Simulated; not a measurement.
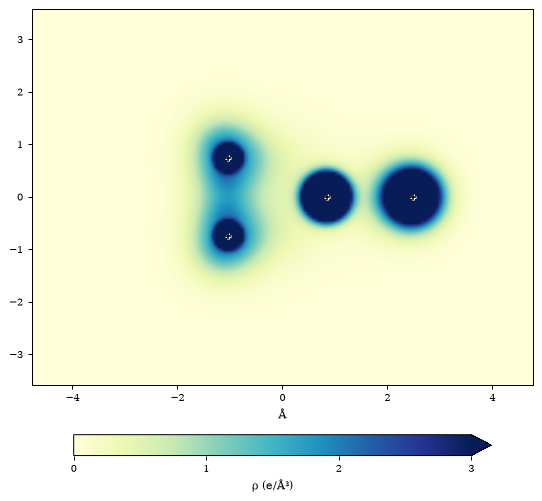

The total electron density on a plane through atoms (crosses mark nuclei in the plane).

Method: isolated molecule in a Gaussian basis; Kohn-Sham density functional theory, functional PBE0.

Candidates:
A. B2H2S
B. CH5AlBO (charge +1)
C. C2H4AlF (charge +1, doublet)

Question: Which system is this?

Answer: Candidate C: C2H4AlF on the plane of atoms C1, Al3 and F4, which holds C, Al and F. C–C (1.48 Å): ρ at the midpoint is about 1.8 e/Å³. Al–F (1.64 Å): the density is about 0.96 e/Å³ at the midpoint.

Time and hardware: 3 timed runs behind this (inputs of 5 to 9 atoms) took 2.2 to 14 s of wall time each, on 1 to 2 threads of various Arm Neoverse and Intel Xeon processors. The hosts were shared, and the program was a development build.
